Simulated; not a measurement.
**Run report: BH4O2, molecular dynamics (part 1 of 3)**

BH4O2, multiplicity 2, computed with UKS PBE/def2-SVP.

It belongs to a series of runs on one base structure; here: dynamics from the highest image of the converged band. Figures and captions count atoms from 1; the log counts them from 0 in places.

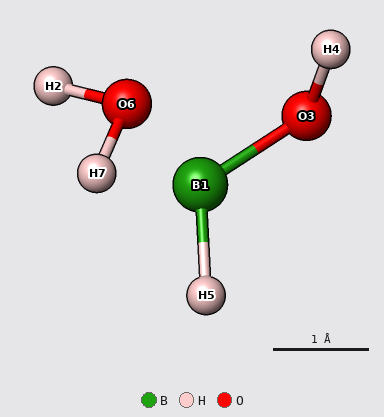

Fig. 1: The starting structure (ball-and-stick view, seen at a tilt; atoms are numbered from 1 in the order of the input).

The input:
```yaml
crystal:
  periodic: [false, false, false]
  atoms:
    - { symbol: B, position_ang: [-0.068731, 0.139988, 0.107814] }
    - { symbol: H, position_ang: [0.363291, 0.570768, 2.04324] }
    - { symbol: O, position_ang: [0.971507, -0.319969, -0.680203] }
    - { symbol: H, position_ang: [1.56218, -0.954996, -0.239394] }
    - { symbol: H, position_ang: [-1.239807, -0.199531, -0.066869] }
    - { symbol: O, position_ang: [0.250132, -0.383854, 1.802928] }
    - { symbol: H, position_ang: [-0.64147, -0.605404, 2.149683] }
magnetization:
  spin_polarized: true
  initial_magnetization: 1
basis:
  gaussian: { orbitals: def2-SVP }
hamiltonian:
  xc: pbe
md:
  timestep: 0.5
  n_steps: 200
  ensemble: nve
  temperature: 300.0
  initial_velocities: maxwell_boltzmann
  seed: 9062
```

Hardware: 1 thread of Arm Neoverse V1, 24 GiB of memory available, shared host.

Launched with:
```bash
dft run input.yaml --threads 1 --pin off --max-ram 2048MiB --backend cpu --events-out ev --progress --plain --runs-dir out
```

Output:
```
Engine: dft, aarch64-unknown-linux-gnu
Functional definition: PBE
  parameter kappa = 0.804
  parameter beta = 0.06672455060314922
  exchange = pbe_x(kappa = kappa, mu = beta*pi^2/3)
  correlation = pbe_c(beta = beta)
672 factors; their error is unknown
mean field evaluation 1: about -4817.8117 eV, gradient 4.4e1 eV
mean field evaluation 2: about -4781.8901 eV, gradient 9.7e1 eV
mean field evaluation 4: about -4824.5847 eV, gradient 8.8e0 eV
mean field evaluation 8: about -4824.8546 eV, gradient 1.3e-1 eV
mean field evaluation 16: about -4824.8357 eV, gradient 4.2e-5 eV
mean field -4824.83566908 eV, -177.3094404475 hartree, gradient 4.2e-5 eV, S^2 0.751791; 1 other end points of the search recorded, 0 dependent functions left out
the calculation of the forces begins
reference -4824.83570049 eV, -177.3094416019 hartree; 13, 12 occupied and 49, 50 virtual orbitals, 672 factors
md step     0: t =     0.00 fs  T =   300.0 K  F+E_penalty+E_count = -4824.83566908 eV  E_kin = 0.193890 eV  conserved = -4824.64177908 eV  (40 SCF iters)
these checks for a lower state are left out or cut short: starts, cluster_reference, orbital_swaps, neighbouring_geometries, increment
672 factors; their error is unknown
mean field -4824.83159922 eV, -177.3092908832 hartree, gradient 2.4e-5 eV, S^2 0.751800; 0 other end points of the search recorded, 0 dependent functions left out
the calculation of the forces begins
reference -4824.83163069 eV, -177.3092920394 hartree; 13, 12 occupied and 49, 50 virtual orbitals, 672 factors
md step     1: t =     0.50 fs  T =   293.8 K  F+E_penalty+E_count = -4824.83159922 eV  E_kin = 0.189906 eV  conserved = -4824.64169371 eV  (30 SCF iters)
[... from here on the SCF iterations and repeated set-up lines of each step are left out, up to the last step ...]
md step     2: t =     1.00 fs  T =   277.2 K  F+E_penalty+E_count = -4824.82063449 eV  E_kin = 0.179145 eV  conserved = -4824.64148932 eV  (30 SCF iters)
md step     3: t =     1.50 fs  T =   254.8 K  F+E_penalty+E_count = -4824.80590891 eV  E_kin = 0.164670 eV  conserved = -4824.64123858 eV  (30 SCF iters)
md step     4: t =     2.00 fs  T =   232.5 K  F+E_penalty+E_count = -4824.79127781 eV  E_kin = 0.150248 eV  conserved = -4824.64102963 eV  (30 SCF iters)
md step     5: t =     2.50 fs  T =   215.1 K  F+E_penalty+E_count = -4824.77995095 eV  E_kin = 0.139018 eV  conserved = -4824.64093288 eV  (30 SCF iters)
md step     6: t =     3.00 fs  T =   204.9 K  F+E_penalty+E_count = -4824.77340731 eV  E_kin = 0.132434 eV  conserved = -4824.64097340 eV  (30 SCF iters)
md step     7: t =     3.50 fs  T =   201.0 K  F+E_penalty+E_count = -4824.77101128 eV  E_kin = 0.129889 eV  conserved = -4824.64112204 eV  (30 SCF iters)
md step     8: t =     4.00 fs  T =   199.8 K  F+E_penalty+E_count = -4824.77046410 eV  E_kin = 0.129155 eV  conserved = -4824.64130909 eV  (31 SCF iters)
md step     9: t =     4.50 fs  T =   197.2 K  F+E_penalty+E_count = -4824.76887857 eV  E_kin = 0.127424 eV  conserved = -4824.64145423 eV  (31 SCF iters)
md step    10: t =     5.00 fs  T =   189.6 K  F+E_penalty+E_count = -4824.76401510 eV  E_kin = 0.122515 eV  conserved = -4824.64149987 eV  (31 SCF iters)
md step    11: t =     5.50 fs  T =   176.0 K  F+E_penalty+E_count = -4824.75516471 eV  E_kin = 0.113730 eV  conserved = -4824.64143499 eV  (32 SCF iters)
md step    12: t =     6.00 fs  T =   157.9 K  F+E_penalty+E_count = -4824.74331701 eV  E_kin = 0.102019 eV  conserved = -4824.64129800 eV  (32 SCF iters)
md step    13: t =     6.50 fs  T =   138.3 K  F+E_penalty+E_count = -4824.73057027 eV  E_kin = 0.089414 eV  conserved = -4824.64115598 eV  (32 SCF iters)
md step    14: t =     7.00 fs  T =   120.8 K  F+E_penalty+E_count = -4824.71910925 eV  E_kin = 0.078042 eV  conserved = -4824.64106755 eV  (32 SCF iters)
md step    15: t =     7.50 fs  T =   107.2 K  F+E_penalty+E_count = -4824.71030830 eV  E_kin = 0.069255 eV  conserved = -4824.64105294 eV  (32 SCF iters)
md step    16: t =     8.00 fs  T =    98.0 K  F+E_penalty+E_count = -4824.70441458 eV  E_kin = 0.063325 eV  conserved = -4824.64108938 eV  (32 SCF iters)
md step    17: t =     8.50 fs  T =    92.4 K  F+E_penalty+E_count = -4824.70087980 eV  E_kin = 0.059746 eV  conserved = -4824.64113364 eV  (32 SCF iters)
md step    18: t =     9.00 fs  T =    89.5 K  F+E_penalty+E_count = -4824.69901369 eV  E_kin = 0.057863 eV  conserved = -4824.64115115 eV  (32 SCF iters)
md step    19: t =     9.50 fs  T =    88.8 K  F+E_penalty+E_count = -4824.69852091 eV  E_kin = 0.057388 eV  conserved = -4824.64113251 eV  (32 SCF iters)
md step    20: t =    10.00 fs  T =    90.6 K  F+E_penalty+E_count = -4824.69966112 eV  E_kin = 0.058569 eV  conserved = -4824.64109214 eV  (32 SCF iters)
md step    21: t =    10.50 fs  T =    95.9 K  F+E_penalty+E_count = -4824.70303732 eV  E_kin = 0.061981 eV  conserved = -4824.64105682 eV  (32 SCF iters)
md step    22: t =    11.00 fs  T =   105.4 K  F+E_penalty+E_count = -4824.70918278 eV  E_kin = 0.068130 eV  conserved = -4824.64105292 eV  (32 SCF iters)
md step    23: t =    11.50 fs  T =   119.2 K  F+E_penalty+E_count = -4824.71814551 eV  E_kin = 0.077048 eV  conserved = -4824.64109757 eV  (32 SCF iters)
md step    24: t =    12.00 fs  T =   136.2 K  F+E_penalty+E_count = -4824.72922167 eV  E_kin = 0.088029 eV  conserved = -4824.64119219 eV  (32 SCF iters)
md step    25: t =    12.50 fs  T =   154.1 K  F+E_penalty+E_count = -4824.74093985 eV  E_kin = 0.099621 eV  conserved = -4824.64131925 eV  (41 SCF iters)
md step    26: t =    13.00 fs  T =   170.1 K  F+E_penalty+E_count = -4824.75134874 eV  E_kin = 0.109906 eV  conserved = -4824.64144232 eV  (32 SCF iters)
md step    27: t =    13.50 fs  T =   181.2 K  F+E_penalty+E_count = -4824.75859227 eV  E_kin = 0.117078 eV  conserved = -4824.64151461 eV  (32 SCF iters)
md step    28: t =    14.00 fs  T =   185.9 K  F+E_penalty+E_count = -4824.76162870 eV  E_kin = 0.120131 eV  conserved = -4824.64149755 eV  (32 SCF iters)
md step    29: t =    14.50 fs  T =   184.8 K  F+E_penalty+E_count = -4824.76080341 eV  E_kin = 0.119419 eV  conserved = -4824.64138396 eV  (32 SCF iters)
md step    30: t =    15.00 fs  T =   180.6 K  F+E_penalty+E_count = -4824.75792746 eV  E_kin = 0.116715 eV  conserved = -4824.64121202 eV  (32 SCF iters)
md step    31: t =    15.50 fs  T =   177.3 K  F+E_penalty+E_count = -4824.75566957 eV  E_kin = 0.114615 eV  conserved = -4824.64105467 eV  (31 SCF iters)
md step    32: t =    16.00 fs  T =   178.6 K  F+E_penalty+E_count = -4824.75644021 eV  E_kin = 0.115456 eV  conserved = -4824.64098372 eV  (31 SCF iters)
md step    33: t =    16.50 fs  T =   186.1 K  F+E_penalty+E_count = -4824.76130829 eV  E_kin = 0.120278 eV  conserved = -4824.64103017 eV  (32 SCF iters)
md step    34: t =    17.00 fs  T =   198.6 K  F+E_penalty+E_count = -4824.76953756 eV  E_kin = 0.128369 eV  conserved = -4824.64116847 eV  (32 SCF iters)
md step    35: t =    17.50 fs  T =   213.0 K  F+E_penalty+E_count = -4824.77897403 eV  E_kin = 0.137639 eV  conserved = -4824.64133474 eV  (32 SCF iters)
md step    36: t =    18.00 fs  T =   225.2 K  F+E_penalty+E_count = -4824.78701965 eV  E_kin = 0.145558 eV  conserved = -4824.64146189 eV  (32 SCF iters)
md step    37: t =    18.50 fs  T =   232.3 K  F+E_penalty+E_count = -4824.79166215 eV  E_kin = 0.150153 eV  conserved = -4824.64150940 eV  (32 SCF iters)
md step    38: t =    19.00 fs  T =   233.1 K  F+E_penalty+E_count = -4824.79211017 eV  E_kin = 0.150637 eV  conserved = -4824.64147321 eV  (32 SCF iters)
md step    39: t =    19.50 fs  T =   228.2 K  F+E_penalty+E_count = -4824.78886909 eV  E_kin = 0.147490 eV  conserved = -4824.64137869 eV  (32 SCF iters)
md step    40: t =    20.00 fs  T =   219.9 K  F+E_penalty+E_count = -4824.78335868 eV  E_kin = 0.142094 eV  conserved = -4824.64126474 eV  (32 SCF iters)
md step    41: t =    20.50 fs  T =   210.7 K  F+E_penalty+E_count = -4824.77731300 eV  E_kin = 0.136145 eV  conserved = -4824.64116758 eV  (32 SCF iters)
md step    42: t =    21.00 fs  T =   202.9 K  F+E_penalty+E_count = -4824.77221526 eV  E_kin = 0.131106 eV  conserved = -4824.64110932 eV  (32 SCF iters)
md step    43: t =    21.50 fs  T =   197.8 K  F+E_penalty+E_count = -4824.76895572 eV  E_kin = 0.127864 eV  conserved = -4824.64109157 eV  (31 SCF iters)
md step    44: t =    22.00 fs  T =   196.1 K  F+E_penalty+E_count = -4824.76780558 eV  E_kin = 0.126708 eV  conserved = -4824.64109732 eV  (31 SCF iters)
md step    45: t =    22.50 fs  T =   197.4 K  F+E_penalty+E_count = -4824.76867957 eV  E_kin = 0.127579 eV  conserved = -4824.64110011 eV  (31 SCF iters)
md step    46: t =    23.00 fs  T =   201.9 K  F+E_penalty+E_count = -4824.77153786 eV  E_kin = 0.130458 eV  conserved = -4824.64107991 eV  (32 SCF iters)
md step    47: t =    23.50 fs  T =   209.9 K  F+E_penalty+E_count = -4824.77668424 eV  E_kin = 0.135646 eV  conserved = -4824.64103821 eV  (31 SCF iters)
md step    48: t =    24.00 fs  T =   222.4 K  F+E_penalty+E_count = -4824.78473663 eV  E_kin = 0.143735 eV  conserved = -4824.64100142 eV  (32 SCF iters)
md step    49: t =    24.50 fs  T =   240.2 K  F+E_penalty+E_count = -4824.79622990 eV  E_kin = 0.155225 eV  conserved = -4824.64100533 eV  (31 SCF iters)
md step    50: t =    25.00 fs  T =   263.1 K  F+E_penalty+E_count = -4824.81108890 eV  E_kin = 0.170020 eV  conserved = -4824.64106861 eV  (31 SCF iters)
md step    51: t =    25.50 fs  T =   289.6 K  F+E_penalty+E_count = -4824.82836404 eV  E_kin = 0.187189 eV  conserved = -4824.64117501 eV  (29 SCF iters)
md step    52: t =    26.00 fs  T =   317.5 K  F+E_penalty+E_count = -4824.84648719 eV  E_kin = 0.205208 eV  conserved = -4824.64127932 eV  (31 SCF iters)
md step    53: t =    26.50 fs  T =   344.5 K  F+E_penalty+E_count = -4824.86396527 eV  E_kin = 0.222636 eV  conserved = -4824.64132944 eV  (30 SCF iters)
md step    54: t =    27.00 fs  T =   369.6 K  F+E_penalty+E_count = -4824.88017462 eV  E_kin = 0.238884 eV  conserved = -4824.64129042 eV  (30 SCF iters)
md step    55: t =    27.50 fs  T =   394.1 K  F+E_penalty+E_count = -4824.89589583 eV  E_kin = 0.254739 eV  conserved = -4824.64115728 eV  (31 SCF iters)
md step    56: t =    28.00 fs  T =   421.5 K  F+E_penalty+E_count = -4824.91338026 eV  E_kin = 0.272423 eV  conserved = -4824.64095771 eV  (31 SCF iters)
md step    57: t =    28.50 fs  T =   456.7 K  F+E_penalty+E_count = -4824.93590766 eV  E_kin = 0.295162 eV  conserved = -4824.64074546 eV  (31 SCF iters)
md step    58: t =    29.00 fs  T =   505.0 K  F+E_penalty+E_count = -4824.96694253 eV  E_kin = 0.326356 eV  conserved = -4824.64058614 eV  (30 SCF iters)
md step    59: t =    29.50 fs  T =   570.3 K  F+E_penalty+E_count = -4825.00912419 eV  E_kin = 0.368588 eV  conserved = -4824.64053617 eV  (31 SCF iters)
md step    60: t =    30.00 fs  T =   654.2 K  F+E_penalty+E_count = -4825.06341606 eV  E_kin = 0.422795 eV  conserved = -4824.64062108 eV  (31 SCF iters)
md step    61: t =    30.50 fs  T =   754.9 K  F+E_penalty+E_count = -4825.12872577 eV  E_kin = 0.487899 eV  conserved = -4824.64082632 eV  (30 SCF iters)
md step    62: t =    31.00 fs  T =   868.1 K  F+E_penalty+E_count = -4825.20214313 eV  E_kin = 0.561041 eV  conserved = -4824.64110189 eV  (31 SCF iters)
md step    63: t =    31.50 fs  T =   987.7 K  F+E_penalty+E_count = -4825.27970808 eV  E_kin = 0.638326 eV  conserved = -4824.64138250 eV  (30 SCF iters)
md step    64: t =    32.00 fs  T =  1107.5 K  F+E_penalty+E_count = -4825.35739625 eV  E_kin = 0.715783 eV  conserved = -4824.64161369 eV  (29 SCF iters)
md step    65: t =    32.50 fs  T =  1222.6 K  F+E_penalty+E_count = -4825.43193305 eV  E_kin = 0.790163 eV  conserved = -4824.64177019 eV  (30 SCF iters)
md step    66: t =    33.00 fs  T =  1329.6 K  F+E_penalty+E_count = -4825.50116279 eV  E_kin = 0.859304 eV  conserved = -4824.64185892 eV  (30 SCF iters)
md step    67: t =    33.50 fs  T =  1426.6 K  F+E_penalty+E_count = -4825.56393563 eV  E_kin = 0.922030 eV  conserved = -4824.64190568 eV  (30 SCF iters)
md step    68: t =    34.00 fs  T =  1512.9 K  F+E_penalty+E_count = -4825.61972116 eV  E_kin = 0.977788 eV  conserved = -4824.64193345 eV  (30 SCF iters)
md step    69: t =    34.50 fs  T =  1588.0 K  F+E_penalty+E_count = -4825.66826690 eV  E_kin = 1.026318 eV  conserved = -4824.64194850 eV  (31 SCF iters)
md step    70: t =    35.00 fs  T =  1651.8 K  F+E_penalty+E_count = -4825.70949671 eV  E_kin = 1.067553 eV  conserved = -4824.64194360 eV  (31 SCF iters)
md step    71: t =    35.50 fs  T =  1704.6 K  F+E_penalty+E_count = -4825.74361770 eV  E_kin = 1.101710 eV  conserved = -4824.64190753 eV  (28 SCF iters)
md step    72: t =    36.00 fs  T =  1747.6 K  F+E_penalty+E_count = -4825.77128228 eV  E_kin = 1.129446 eV  conserved = -4824.64183615 eV  (31 SCF iters)
md step    73: t =    36.50 fs  T =  1782.3 K  F+E_penalty+E_count = -4825.79364855 eV  E_kin = 1.151913 eV  conserved = -4824.64173562 eV  (31 SCF iters)
md step    74: t =    37.00 fs  T =  1811.3 K  F+E_penalty+E_count = -4825.81228119 eV  E_kin = 1.170660 eV  conserved = -4824.64162137 eV  (31 SCF iters)
md step    75: t =    37.50 fs  T =  1837.2 K  F+E_penalty+E_count = -4825.82890798 eV  E_kin = 1.187393 eV  conserved = -4824.64151475 eV  (30 SCF iters)
md step    76: t =    38.00 fs  T =  1862.4 K  F+E_penalty+E_count = -4825.84508825 eV  E_kin = 1.203651 eV  conserved = -4824.64143722 eV  (32 SCF iters)
md step    77: t =    38.50 fs  T =  1888.4 K  F+E_penalty+E_count = -4825.86188194 eV  E_kin = 1.220476 eV  conserved = -4824.64140590 eV  (32 SCF iters)
md step    78: t =    39.00 fs  T =  1915.8 K  F+E_penalty+E_count = -4825.87961096 eV  E_kin = 1.238186 eV  conserved = -4824.64142450 eV  (32 SCF iters)
md step    79: t =    39.50 fs  T =  1943.9 K  F+E_penalty+E_count = -4825.89781599 eV  E_kin = 1.256334 eV  conserved = -4824.64148195 eV  (32 SCF iters)
md step    80: t =    40.00 fs  T =  1971.1 K  F+E_penalty+E_count = -4825.91544835 eV  E_kin = 1.273895 eV  conserved = -4824.64155378 eV  (32 SCF iters)
md step    81: t =    40.50 fs  T =  1995.4 K  F+E_penalty+E_count = -4825.93126655 eV  E_kin = 1.289657 eV  conserved = -4824.64160965 eV  (32 SCF iters)
md step    82: t =    41.00 fs  T =  2015.6 K  F+E_penalty+E_count = -4825.94430817 eV  E_kin = 1.302682 eV  conserved = -4824.64162596 eV  (32 SCF iters)
md step    83: t =    41.50 fs  T =  2031.0 K  F+E_penalty+E_count = -4825.95423661 eV  E_kin = 1.312637 eV  conserved = -4824.64159988 eV  (32 SCF iters)
md step    84: t =    42.00 fs  T =  2042.1 K  F+E_penalty+E_count = -4825.96137036 eV  E_kin = 1.319818 eV  conserved = -4824.64155205 eV  (30 SCF iters)
md step    85: t =    42.50 fs  T =  2049.9 K  F+E_penalty+E_count = -4825.96635596 eV  E_kin = 1.324839 eV  conserved = -4824.64151656 eV  (30 SCF iters)
md step    86: t =    43.00 fs  T =  2055.0 K  F+E_penalty+E_count = -4825.96965122 eV  E_kin = 1.328130 eV  conserved = -4824.64152127 eV  (30 SCF iters)
md step    87: t =    43.50 fs  T =  2057.2 K  F+E_penalty+E_count = -4825.97111367 eV  E_kin = 1.329540 eV  conserved = -4824.64157367 eV  (31 SCF iters)
md step    88: t =    44.00 fs  T =  2055.2 K  F+E_penalty+E_count = -4825.96991282 eV  E_kin = 1.328254 eV  conserved = -4824.64165834 eV  (31 SCF iters)
md step    89: t =    44.50 fs  T =  2047.1 K  F+E_penalty+E_count = -4825.96479008 eV  E_kin = 1.323043 eV  conserved = -4824.64174714 eV  (28 SCF iters)
md step    90: t =    45.00 fs  T =  2031.1 K  F+E_penalty+E_count = -4825.95451732 eV  E_kin = 1.312707 eV  conserved = -4824.64181022 eV  (29 SCF iters)
```

Run time: the PBE/def2-SVP dynamics run behind this (7 atoms in its input) needed 6.7 min of wall time on one thread of Arm Neoverse V1. The machine was shared, and the program was a development build.
